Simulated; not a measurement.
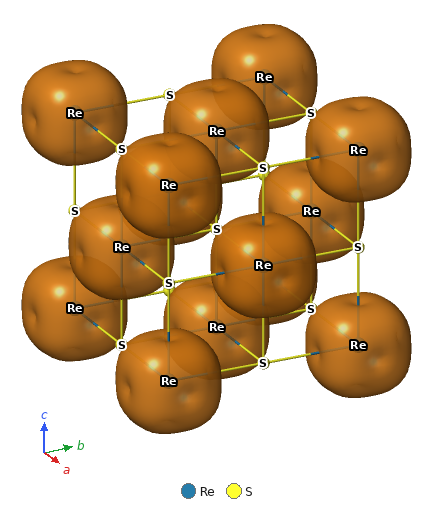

Figure 1: ReS. Isosurface of the spin density (up minus down) at +0.03 e/Å³ (orange), seen at an oblique angle. Sticks mark near contacts.

Space group Fm-3m; started from the rock salt prototype, which need not be the ambient phase; spin-polarised.

Theory: DFT PBE, scalar-relativistic, plane waves, PAW.

In a PAW calculation such maps are meaningful between the atoms, not at the nuclei.

```
Re S
1.0
     4.92340    0.00000    0.00000
     0.00000    4.92340    0.00000
     0.00000    0.00000    4.92340
Re S
4 4
Cartesian
  0.0000 0.0000 0.0000
  2.4617 2.4617 0.0000
  2.4617 0.0000 2.4617
  0.0000 2.4617 2.4617
  2.4617 0.0000 0.0000
  0.0000 2.4617 0.0000
  0.0000 0.0000 2.4617
  2.4617 2.4617 2.4617
```

Q: Which atoms carry the moments, and with what signs?

A: The largest spin moments sit on Re: +0.6 μB (×4) in one cell of 8 atoms: parallel main moments, as they must be, since the calculation's own cell holds one magnetic site. The cell of the calculation (2 atoms) carries 0.9 μB of net spin moment.

Cost: a run of the PBE single point behind this (2 atoms in its input) took 13 s (wall time) on one thread of Arm Neoverse V1, with a peak memory of 0.37 GiB. Launch command: `dft run input.yaml --threads 1 --pin off --max-ram 2560MiB --backend cpu --events-out ev --progress --plain --runs-dir out`. The host was shared, and the program was a development build.
